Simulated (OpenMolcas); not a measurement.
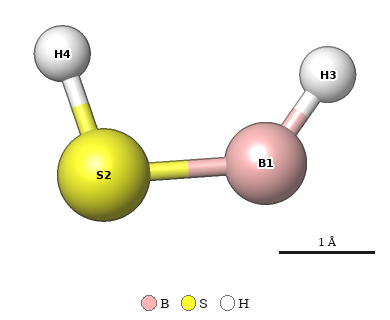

The structure as given in the input (ball-and-stick view, seen on its broad side; atoms are numbered from 1 in the order of the input). Bond lengths as drawn: B–H 1.16 Å, B–S 1.72 Å and H–S 1.36 Å.

**BH2S: excited-state calculation (part 1 of 2)**

BH2S, multiplicity 2, computed with CASSCF/ANO-XS-VDZP (OpenMolcas 26.06).

The geometry comes from this level: GFN2-xTB.

### Input
```
&GATEWAY
Coord
4
bohr
B      0.72935870    -0.65760579     1.47415645
S     -0.07254659     2.09723695    -0.05861930
H      0.46744265    -2.73749506     0.83661955
H     -1.12423587     1.29786390    -2.25215670
Basis=ANO-XS-VDZP
Group=NoSym
&SEWARD
&RASSCF
FileOrb=$CurrDir/step1.UnaOrb
Spin=2
Nactel=7 0 0
Inactive=8
Ras2=7
CIRoot=4 4 1
OrbListing=Nothing
OrbAppear=Compact
```

Hardware: 1 thread of Arm Neoverse V1, 24 GiB of memory available, shared host.

Command:
```bash
export MOLCAS_MEM=1860
pymolcas step2.inp > step2.log
```

### What the program printed
```
--- Start Module: gateway ---

                                              &GATEWAY

                       available to each process: 1.9 GB of memory, 1 thread

++    Symmetry information:
      ---------------------

                    Character Table for C1

                             E
                    a        1  x, y, xy, Rz, z, xz, Ry, yz, Rx, I
--

++    Basis set information:
      ----------------------

      Basis set label: B.ANO-XS...3S2P1D.

      Electronic valence basis set:
      ------------------
      Associated Effective Charge   5.000000 au
      Associated Actual Charge      5.000000 au
      Nuclear Model: Finite nucleus - Gaussian distribution
        Gaussian exponent, Xi/bohr**(-2):  7.11787E+08

      Shell  nPrim  nBasis  Cartesian Spherical Contaminant
         s       8       3        X
         p       4       2        X
         d       1       1                 X

      Basis set label: S.ANO-XS...4S3P1D.

      Electronic valence basis set:
      ------------------
      Associated Effective Charge  16.000000 au
      Associated Actual Charge     16.000000 au
      Nuclear Model: Finite nucleus - Gaussian distribution
        Gaussian exponent, Xi/bohr**(-2):  4.04080E+08

      Shell  nPrim  nBasis  Cartesian Spherical Contaminant
         s      11       4        X
         p       7       3        X
         d       1       1                 X

      Basis set label: H.ANO-XS...2S1P.

      Electronic valence basis set:
      ------------------
      Associated Effective Charge   1.000000 au
      Associated Actual Charge      1.000000 au
      Nuclear Model: Finite nucleus - Gaussian distribution
        Gaussian exponent, Xi/bohr**(-2):  2.12482E+09

      Shell  nPrim  nBasis  Cartesian Spherical Contaminant
         s       4       2        X
         p       1       1        X
--

++    Molecular structure info:
      -------------------------

                    ************************************************
                    **** Cartesian Coordinates / bohr, angstrom ****
                    ************************************************

     Center  Label                x              y              z                     x              y              z
        1      B1               0.729359      -0.657606       1.474156              0.385960      -0.347990       0.780090
        2      S2              -0.072547       2.097237      -0.058619             -0.038390       1.109810      -0.031020
        3      H3               0.467443      -2.737495       0.836620              0.247360      -1.448620       0.442720
        4      H4              -1.124236       1.297864      -2.252157             -0.594920       0.686800      -1.191790

                    ***************************************
                    *    InterNuclear Distances / bohr    *
                    ***************************************

               1 B1            2 S2            3 H3            4 H4
    1 B1       0.000000
    2 S2       3.252939        0.000000
    3 H3       2.191117        4.946481        0.000000
    4 H4       4.598378        2.560596        5.325232        0.000000

                    *******************************************
                    *    InterNuclear Distances / angstrom    *
                    *******************************************

               1 B1            2 S2            3 H3            4 H4
    1 B1       0.000000
    2 S2       1.721381        0.000000
    3 H3       1.159489        2.617565        0.000000
    4 H4       2.433357        1.355009        2.817992        0.000000
--

            Nuclear Potential Energy             37.63337830 au

--- Stop Module: gateway /rc=_RC_ALL_IS_WELL_ ---

--- Start Module: seward ---

                                              &SEWARD

                       available to each process: 1.9 GB of memory, 1 thread

               SEWARD will generate:
                  Multipole Moment integrals up to order  2
                  Kinetic Energy integrals
                  Nuclear Attraction integrals (finite nuclei - Gaussian type)
                  One-Electron Hamiltonian integrals
                  Velocity integrals
                  Orbital angular momentum around (  0.1122   1.2970   0.2873 )
                  Velocity quadrupole around (  0.1122   1.2970   0.2873 )
                  Two-Electron Repulsion integrals

                   Integrals are discarded if absolute value <: 1.00E-14
                   Integral cutoff threshold is set to       <: 1.00E-16

            Nuclear Potential Energy             37.63337830 au

      Basis set specifications :
      Symmetry species         a
      Basis functions           42

--- Stop Module: seward /rc=_RC_ALL_IS_WELL_ ---

--- Start Module: rasscf ---

                                              &RASSCF

                       available to each process: 1.9 GB of memory, 1 thread

      Header of the ONEINT file:
      --------------------------

      OrdInt status: non-squared

      Cartesian coordinates in angstrom:
      -----------------------------------------------------
      No.  Label        X            Y            Z
      -----------------------------------------------------
       1   B1         0.38596000  -0.34799000   0.78009000
       2   S2        -0.03839000   1.10981000  -0.03102000
       3   H3         0.24736000  -1.44862000   0.44272000
       4   H4        -0.59492000   0.68680000  -1.19179000
      -----------------------------------------------------
      Nuclear repulsion energy =   37.63337830

++    Wave function specifications:
      -----------------------------

      Number of closed shell electrons          16
      Number of electrons in active shells       7
      Max number of holes in RAS1 space          0
      Max nr of electrons in RAS3 space          0
      Number of inactive orbitals                8
      Number of active orbitals                  7
      Number of secondary orbitals              27
      Spin quantum number                      0.5
      State symmetry                             1
--

++    Orbital specifications:
      -----------------------

      Symmetry species                           1
                                                 a
      Frozen orbitals                            0
      Inactive orbitals                          8
      Active orbitals                            7
      RAS1 orbitals                              0
      RAS2 orbitals                              7
      RAS3 orbitals                              0
      Secondary orbitals                        27
      Deleted orbitals                           0
      Number of basis functions                 42
--

++    CI expansion specifications:
      ----------------------------

      Number of CSFs                           784
      Number of determinants                  1225
      Number of root(s) required                 4
      Root chosen for geometry opt.              4
      CI roots used                              1     2     3     4
      weights                                0.250 0.250 0.250 0.250
      highest root included in the CI            4
      max. size of the explicit Hamiltonian    200
--

++    Optimization specifications:
      ----------------------------

      RASSCF algorithm: Conventional
      Maximum number of macro iterations       200
      Maximum number of SX iterations          100
      Threshold for RASSCF energy            1.000E-08
      Threshold for max MO rotation          1.000E-01
      Threshold for max BLB element          1.000E-04
      Level shift parameter                  5.000E-01
      Make Quasi-Newton update
--

      The MO-coefficients are taken from the file:
      step1.UnaOrb
      Title:UHF natural orbitals

      Total molecular charge    0.00

      ************************************************************************************************************************
      *                                            Wave function control section                                             *
      ************************************************************************************************************************

                                         RASSCF iterations: Energy and convergence statistics
                                         ----------------------------------------------------

          iter iter root      energy       change     param      element    value   shift minimum  type update hh:mm:ss
 Nr of preliminary CI iterations:   4
        1   1  101    0  -422.94775077    0.00E+00   1.76E-01*  14  25 1 -3.51E-02*  0.15   0.00    SX    NO    0:00:00
        2   4   23    0  -422.96790324   -2.02E-02*  1.40E-01*  14  29 1  1.13E-02*  0.14   0.00    SX    NO    0:00:00
        3   3   17    0  -422.97273030   -4.83E-03*  9.75E-02   13  16 1 -3.81E-03*  0.13   0.00    SX    NO    0:00:00
        4   4   17    0  -422.97484143   -2.11E-03*  6.02E-02   13  17 1  2.97E-03*  0.13   0.00    SX    NO    0:00:00
        5   4   17    0  -422.97584078   -9.99E-04*  6.91E-02   13  17 1  2.27E-03*  0.12   2.50    LS   YES    0:00:00
        6   4   16    0  -422.97646336   -6.23E-04* -3.57E-02   12  17 1 -1.59E-03*  0.11   1.41    QN   YES    0:00:00
        7   4   16    0  -422.97664059   -1.77E-04*  1.85E-02   11  17 1  1.19E-03*  0.11   1.43    QN   YES    0:00:00
        8   4   14    0  -422.97669618   -5.56E-05*  7.13E-03   12  23 1  5.37E-04*  0.11   1.43    QN   YES    0:00:00
        9   5   13    0  -422.97670997   -1.38E-05*  5.35E-03    7  13 1 -3.83E-04*  0.11   1.37    QN   YES    0:00:00
       10   4   13    0  -422.97671394   -3.97E-06*  4.67E-03    7  13 1 -2.10E-04*  0.11   1.58    QN   YES    0:00:00
       11   6   12    0  -422.97671582   -1.88E-06*  1.83E-03   12  23 1 -1.01E-04*  0.11   1.36    QN   YES    0:00:00
       12   4   11    0  -422.97671628   -4.62E-07*  5.21E-04   12  23 1 -5.59E-05   0.11   1.35    QN   YES    0:00:00
       13   5   10    0  -422.97671637   -8.94E-08*  1.55E-04    8  12 1 -3.05E-05   0.11   1.28    QN   YES    0:00:00
       14   3    9    0  -422.97671639   -1.50E-08*  1.09E-04    9  23 1 -1.01E-05   0.11   1.36    QN   YES    0:00:00
       15   1    8    0  -422.97671639   -2.93E-09   4.38E-05   12  23 1  5.74E-06   0.11   1.02    QN   YES    0:00:00
      Convergence after 15 iterations
       16   1    8    0  -422.97671639   -4.44E-10   4.38E-05    8  12 1  2.18E-06   0.11   1.02    QN   YES    0:00:00

      ************************************************************************************************************************
                                                      Wave function printout:
                       occupation of active orbitals, and spin coupling of open shells (u,d: Spin up or down)
      ************************************************************************************************************************

      Note: transformation to natural orbitals
      has been made, which may change the order of the CSFs.

      printout of CI-coefficients larger than  0.05 for root  1
      energy=    -423.106982
      conf/sym  1111111     Coeff  Weight
             1  222u000  -0.96511 0.93144
             5  2220u00   0.07503 0.00563
             8  22udu00  -0.05020 0.00252
            12  2u2d0u0   0.12105 0.01465
            39  2u2u0d0  -0.08884 0.00789
            80  220u200  -0.05793 0.00336
            98  u2du200   0.05904 0.00349
           110  202u020  -0.07538 0.00568

      printout of CI-coefficients larger than  0.05 for root  2
      energy=    -423.001294
      conf/sym  1111111     Coeff  Weight
             3  2u22000  -0.10606 0.01125
             6  22200u0   0.97040 0.94168
             9  22ud0u0   0.05435 0.00295
            36  22uu0d0  -0.05275 0.00278
            65  2u20020   0.07402 0.00548
           233  22002u0  -0.05139 0.00264
           249  u2d02u0   0.05664 0.00321

      printout of CI-coefficients larger than  0.05 for root  3
      energy=    -422.914349
      conf/sym  1111111     Coeff  Weight
             3  2u22000  -0.95574 0.91344
             6  22200u0  -0.11524 0.01328
            27  20220u0  -0.10438 0.01090
            38  2u2ud00  -0.05089 0.00259
            62  2u20200   0.06276 0.00394
            65  2u20020   0.14730 0.02170
           161  2u02200   0.05119 0.00262

      printout of CI-coefficients larger than  0.05 for root  4
      energy=    -422.884240
      conf/sym  1111111     Coeff  Weight
             1  222u000  -0.12210 0.01491
             2  22u2000  -0.08244 0.00680
            12  2u2d0u0  -0.95985 0.92131
            21  2ud20u0   0.05320 0.00283
            37  22uu00d  -0.05332 0.00284
            39  2u2u0d0  -0.07851 0.00616
            90  2ududu0  -0.06886 0.00474
           110  202u020   0.08527 0.00727
           281  2u0d2u0  -0.05921 0.00351

      Natural orbitals and occupation numbers for root  1
      sym 1:   1.981551   1.969395   1.972051   0.999332   0.026738   0.031083   0.019849

      Natural orbitals and occupation numbers for root  2
      sym 1:   1.979643   1.979148   1.966811   0.046268   0.020083   0.995007   0.013041

      Natural orbitals and occupation numbers for root  3
      sym 1:   1.983416   1.017709   1.977878   1.904716   0.036831   0.063110   0.016340

      Natural orbitals and occupation numbers for root  4
      sym 1:   1.979032   1.119277   1.962215   1.006675   0.031003   0.881138   0.020661
```

Timing: the OpenMolcas run behind this (4 atoms in its input) took 4.5 s of wall time on one thread of Arm Neoverse V1. The machine was shared, so the time is rough.
